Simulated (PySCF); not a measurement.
## NMR shielding calculation, with input and output: C5HF3O

C5HF3O, computed with GIAO KT3/pcSseg-1 NMR shielding, non-relativistic, gas phase (PySCF 2.14.0).

The geometry comes from this level: GFN2-xTB. It belongs to a series of runs on one base structure; here: KT3/pcSseg-1; guess huckel. Figures and captions count atoms from 1; the log counts them from 0 in places.

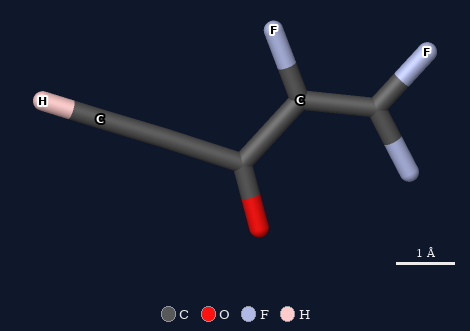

Fig. 1: The structure (stick view, seen at a tilt).

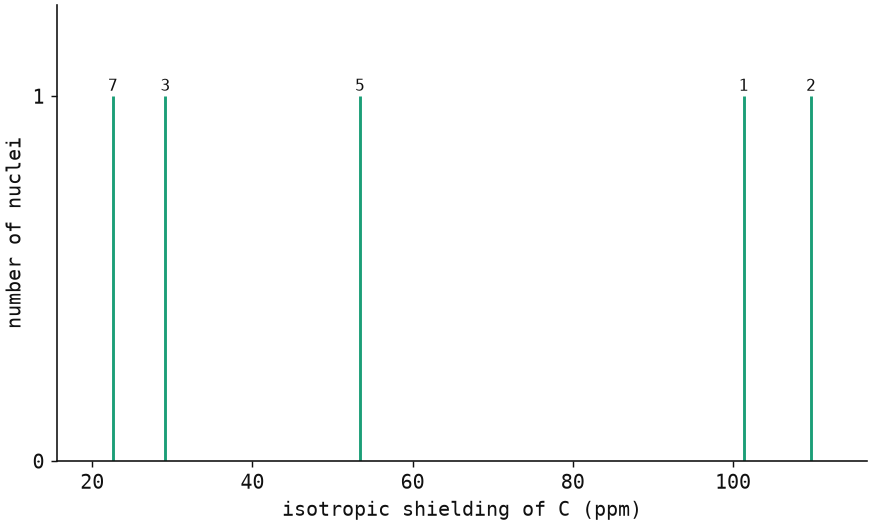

Fig. 2: Isotropic shieldings of the carbon nuclei in this fixed geometry, labelled by atom number; shielding grows to the right, so chemical shift grows to the left. The least shielded is C7 (22.6 ppm), the most shielded C2 (109.7 ppm).

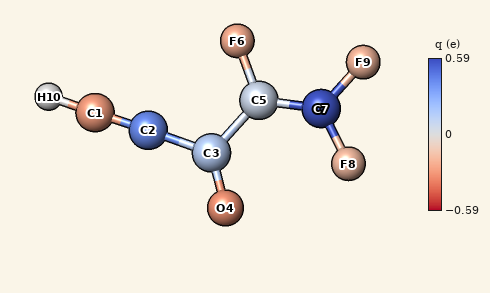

Fig. 3: Mulliken charges, as the colour of each atom (ball-and-stick view, seen at a tilt; atoms are numbered from 1 in the order of the input). By element: C −0.28 to +0.56, O −0.30, F −0.23 to −0.17 and H 0.00 e.

The input that produced these results follows, with the program's output.

### Input
```
{"job": {"kind": "nmr", "xc": "KT3", "basis": "pcSseg-1", "pop": true, "scf": {"guess": "huckel"}}, "charge": 0, "multiplicity": 1}
C      2.594687     0.893465     0.323966
C      1.586414     0.520326    -0.211455
C      0.397484     0.075699    -0.879682
O      0.292749    -0.057389    -2.073363
C     -0.716434    -0.211399     0.068795
F     -0.475371    -0.017890     1.377579
C     -1.930079    -0.645221    -0.294689
F     -2.296998    -0.874993    -1.530833
F     -2.915957    -0.897318     0.542550
H      3.472387     1.219373     0.801764
```

The first line tells a small driver script what to run in PySCF; the rest is the geometry in Å.

Launch command:
```bash
OMP_NUM_THREADS=1 python <driver script> task.json out
```

### The program's output
```
final grid: 107432 points
cycle   1  E = -554.5538132310  dE =  1.523e+01  |g| = 8.337e+00  |ddm| = 1.138e+01
cycle   2  E = -522.9183888294  dE =  3.164e+01  |g| = 1.320e+01  |ddm| = 1.162e+02
cycle   3  E = -568.8167149617  dE = -4.590e+01  |g| = 4.282e+00  |ddm| = 1.162e+02
cycle   4  E = -567.6115575314  dE =  1.205e+00  |g| = 3.966e+00  |ddm| = 1.040e+01
cycle   5  E = -567.3515381817  dE =  2.600e-01  |g| = 3.972e+00  |ddm| = 9.675e+00
cycle   6  E = -573.1916071711  dE = -5.840e+00  |g| = 6.735e-01  |ddm| = 4.223e+00
cycle   7  E = -573.0408615561  dE =  1.507e-01  |g| = 1.116e+00  |ddm| = 1.522e+00
cycle   8  E = -573.3088378568  dE = -2.680e-01  |g| = 3.112e-01  |ddm| = 1.164e+00
cycle   9  E = -573.3267034175  dE = -1.787e-02  |g| = 1.377e-01  |ddm| = 3.656e-01
cycle  10  E = -573.3289917764  dE = -2.288e-03  |g| = 9.468e-02  |ddm| = 1.761e-01
cycle  11  E = -573.3312408172  dE = -2.249e-03  |g| = 1.968e-02  |ddm| = 9.458e-02
cycle  12  E = -573.3313090180  dE = -6.820e-05  |g| = 8.712e-03  |ddm| = 2.161e-02
cycle  13  E = -573.3313280511  dE = -1.903e-05  |g| = 3.331e-03  |ddm| = 9.005e-03
cycle  14  E = -573.3313300878  dE = -2.037e-06  |g| = 1.729e-03  |ddm| = 4.758e-03
cycle  15  E = -573.3313307452  dE = -6.574e-07  |g| = 5.882e-04  |ddm| = 1.870e-03
cycle  16  E = -573.3313307798  dE = -3.460e-08  |g| = 3.222e-04  |ddm| = 6.087e-04
cycle  17  E = -573.3313307985  dE = -1.875e-08  |g| = 9.656e-05  |ddm| = 3.306e-04
cycle  18  E = -573.3313308001  dE = -1.618e-09  |g| = 2.518e-05  |ddm| = 9.747e-05
cycle  19  E = -573.3313308001  dE =  4.616e-11  |g| = 2.566e-05  |ddm| = 3.564e-05
converged SCF energy = -573.3313308001

GIAO shielding tensors (ppm)
atom      isotropic    diamagn.    paramagn.     s11        s22        s33       span
  0 C      101.336     255.007    -153.671     50.709     52.181    201.118    150.409
  1 C      109.747     254.621    -144.874     21.890     24.845    282.506    260.616
  2 C       29.145     246.837    -217.692    -51.384     52.488     86.332    137.716
  3 O     -243.537     397.362    -640.899   -745.477   -355.487    370.352   1115.829
  4 C       53.436     253.531    -200.095     27.787     38.831     93.689     65.901
  5 F      350.917     474.147    -123.230    314.712    367.575    370.465     55.754
  6 C       22.590     250.557    -227.967    -18.277     30.132     55.914     74.191
  7 F      244.298     473.104    -228.806    210.906    255.800    266.187     55.281
  8 F      236.661     471.048    -234.387    211.234    246.436    252.313     41.079
  9 H       28.592      34.417      -5.825     24.746     25.361     35.668     10.921
```

### Summary

```json
{"quantity": "outcome", "value": "converged"}
{"quantity": "total energy", "value": "−573.331331 hartree"}
{"quantity": "HOMO", "value": "−6.82 eV"}
{"quantity": "LUMO", "value": "−3.41 eV"}
{"quantity": "dipole moment", "value": "2.00 D"}
{"quantity": "isotropic shielding, C", "value": "22.6 to 109.7 ppm"}
{"quantity": "isotropic shielding, O", "value": "−243.5 ppm"}
{"quantity": "isotropic shielding, F", "value": "236.7 to 350.9 ppm"}
{"quantity": "isotropic shielding, H", "value": "28.6 ppm"}
{"quantity": "hardware", "value": "1 CPU thread, shared host"}
{"quantity": "wall time", "value": "29 s"}
{"quantity": "peak memory", "value": "0.63 GiB"}
```

Settings chosen away from the usual ones: KT3/pcSseg-1; guess huckel.

Hardware used: one thread of Arm Neoverse V1. The machine was shared with other jobs.
